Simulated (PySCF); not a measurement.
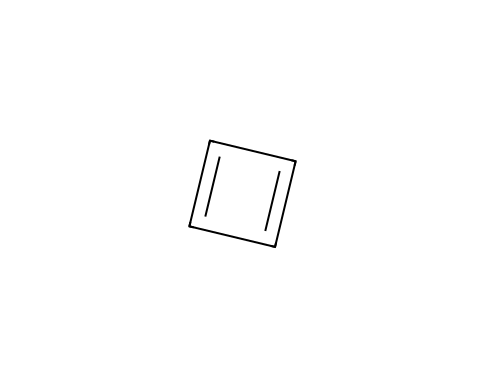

The computed structure is the end point of a GFN2-xTB optimisation. No frequency run is at hand to confirm it as a minimum. Level of theory: B3LYP/pcJ-1, gas phase (PySCF 2.14.0).

**Estimate the HOMO energy (Kohn–Sham orbital).**

−5.33 eV.

**What is the HOMO–LUMO gap?**

3.51 eV.

The run warned: near a triplet instability: FC and SD terms are unreliable.

The B3LYP/pcJ-1 indirect spin-spin coupling run behind this (8 atoms in its input) took 9.9 s of wall time on one thread (processor not recorded).
